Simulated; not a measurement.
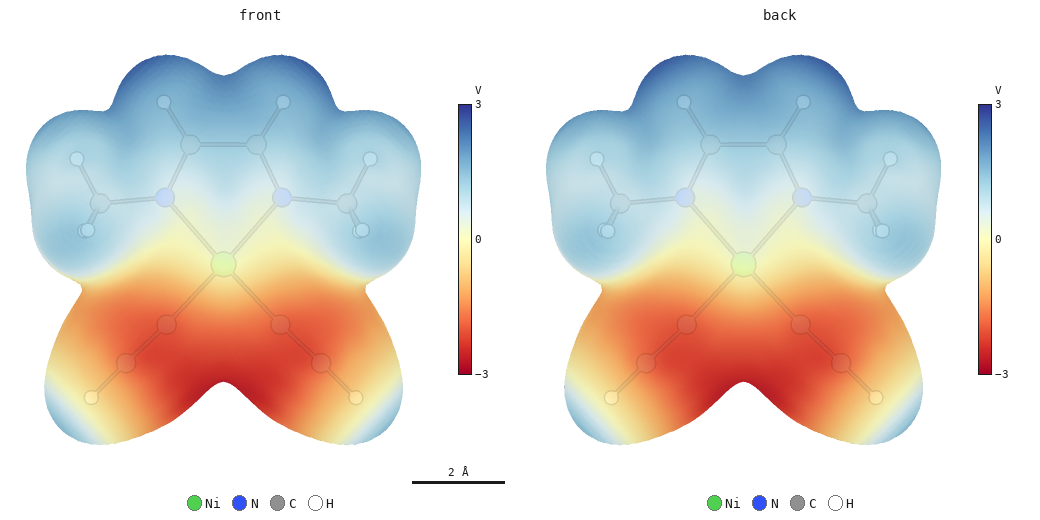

Figure 1: C8H10N2Ni (Ni(dadMe)(CCH)2). The molecular electrostatic potential painted on the density surface at 0.004 e/bohr³, seen from the front and from behind; red is negative and blue positive.

Geometry: PBE0-D4/def2-SVP; not at a stationary point (largest force 1.0 eV/Å).

Level of theory: RKS PBE0-D4/def2-TZVP.

```xyz
21

Ni   -0.4268   -0.4281   -0.0027
N     1.5103   -0.2954    0.0014
C     2.4333   -1.3984    0.0001
C     1.9390    0.9152    0.0110
C     0.9084    1.9423    0.0121
N    -0.3007    1.5093    0.0107
C    -1.4069    2.4285    0.0126
H     2.2267   -2.0321    0.8741
H     3.4822   -1.0618    0.0013
H     2.2268   -2.0306   -0.8748
H     3.0085    1.1664    0.0142
H     1.1560    3.0126    0.0180
H    -1.0741    3.4786    0.0186
H    -2.0366    2.2243   -0.8648
H    -2.0416    2.2151    0.8840
C    -2.2448   -0.4840    0.0025
C    -3.4680   -0.4526    0.0097
H    -4.5429   -0.4505    0.0159
C    -0.4765   -2.2461   -0.0267
C    -0.4391   -3.4690   -0.0489
H    -0.4334   -4.5438   -0.0682
```

### Describe the electrostatic potential map.

The most negative region (about −2.6 V, or −60 kcal/mol for a unit charge) lies over C16, C17 and C19, the most positive (about +2.6 V, or +60 kcal/mol for a unit charge) over H11 and H12.

Run time: the PBE0-D4/def2-TZVP single point behind this (21 atoms in its input) took 11 s of wall time on 4 threads of AMD EPYC 9R45. Launch command: `dft run in.yaml --threads 4 --pin off --events-out ev --progress --plain --max-ram 9574MiB`. The host was shared, and the program was a development build.
